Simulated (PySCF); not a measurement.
GaN$_{2}$: frequency calculation

The run: frequency calculation of GaN$_{2}$, multiplicity 2. Method and program: UKS-based PBE0, Ga def2-TZVP, N def2-TZVP; non-relativistic Hamiltonian; density fitting (PySCF 2.14.0).

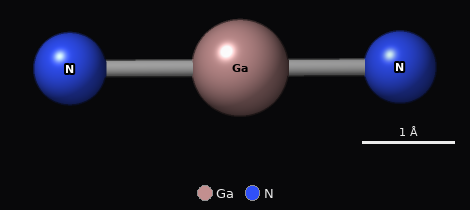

*The input geometry (ball-and-stick view, seen on its broad side). Sticks mark near contacts.*

Bond lengths as drawn: Ga–N 1.75 to 1.87 Å.

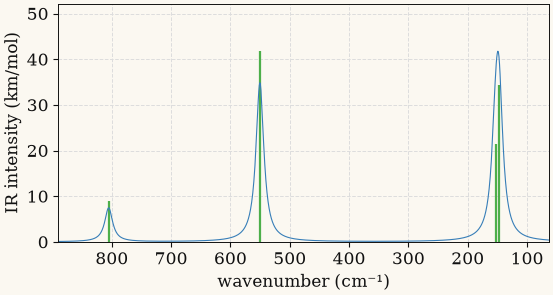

*Harmonic infrared spectrum, unscaled: sticks (degenerate modes added up, dark ones marked on the axis) with a Lorentzian envelope of 16 cm⁻¹ full width, scaled to the tallest stick.*

4 modes from 147 to 805 cm⁻¹, none imaginary. The strongest line is at 550 cm⁻¹ (42 km/mol). All modes, in cm⁻¹ (km/mol): 147 (34), 153 (21), 550 (42), 805 (8.9). The two bends of a linear molecule should be equal; they aren't, because the electronic state found breaks the axial symmetry.

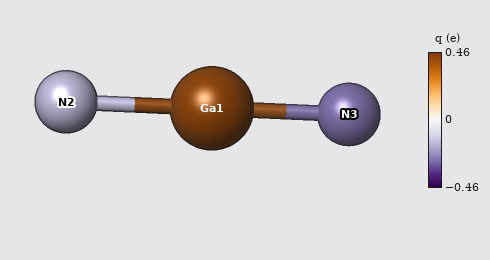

*Mulliken charges, as the colour of each atom (ball-and-stick view, seen at a tilt; atoms are numbered from 1 in the order of the input).*

By element: Ga +0.44 and N −0.29 to −0.15 e.

These pictures come from the run below.

### Input
```python
from pyscf import gto, scf, dft
mol = gto.M(atom='''
Ga     0.000000     0.000000    -0.016261
N     -0.000000    -0.000000     1.850712
N      0.000000     0.000000    -1.770672''',
    basis={'Ga': 'def2-TZVP', 'N': 'def2-TZVP'},
    charge=0, spin=1)
mf = dft.UKS(mol, xc='PBE0')
mf.grids.atom_grid = (75, 302)
aux = {'Ga': 'def2-universal-JKFIT', 'N': 'def2-universal-JKFIT'}
mf = mf.density_fit(auxbasis=aux)
mf.conv_tol = 1e-09
mf.diis_space = 10
mf.max_cycle = 60
mf.verbose = 4
mf.kernel()
```

The script is an equivalent of the set-up of the self-consistent field. The run itself was carried out by a driver, which started from the orbitals of the step before it where there was one and computed the further properties.

Command:
```bash
OMP_NUM_THREADS=4 python axn.py task.json out
```

### Log
```
init E= -2033.77576024496
  alpha nocc = 23  HOMO = -0.264188708525548  LUMO = -0.150734185042238
  beta  nocc = 22  HOMO = -0.261551918333357  LUMO = -0.152665666849788
  HOMO = -0.261551918333  LUMO = -0.15266566685  gap/eV = 2.96295
cycle= 1 E= -2033.77576024496  delta_E= -4.55e-13  |g|= 4.43e-06  |ddm|= 4.53e-06
  alpha nocc = 23  HOMO = -0.264190839121628  LUMO = -0.150734803358269
  beta  nocc = 22  HOMO = -0.261553198074278  LUMO = -0.15266589132284
  HOMO = -0.261553198074  LUMO = -0.152665891323  gap/eV = 2.96297
Extra cycle  E= -2033.7757602449  delta_E= 6.46e-11  |g|= 1.17e-05  |ddm|= 1.05e-05
converged SCF energy = -2033.7757602449  <S^2> = 1.743185  2S+1 = 2.8236041
```

### Results in brief

- outcome: converged
- total energy: −2033.775760 hartree
- ⟨S²⟩: 1.743
- zero-point energy: 0.003773 hartree
- dipole moment: 2.03 D
- wavenumbers, lowest and highest: 147 and 805 cm⁻¹
- hardware: 4 threads of Arm Neoverse V2, 24 GiB of memory available, shared host
- wall time: 23 s (CPU time 76 s)
- peak memory: 0.9 GiB

### Notes

Checks after the run noted: the SCF density has lower symmetry than the nuclear frame; spin contamination. ⟨S²⟩ is 1.74 against 0.75 for a pure state: the solution is spin-contaminated.
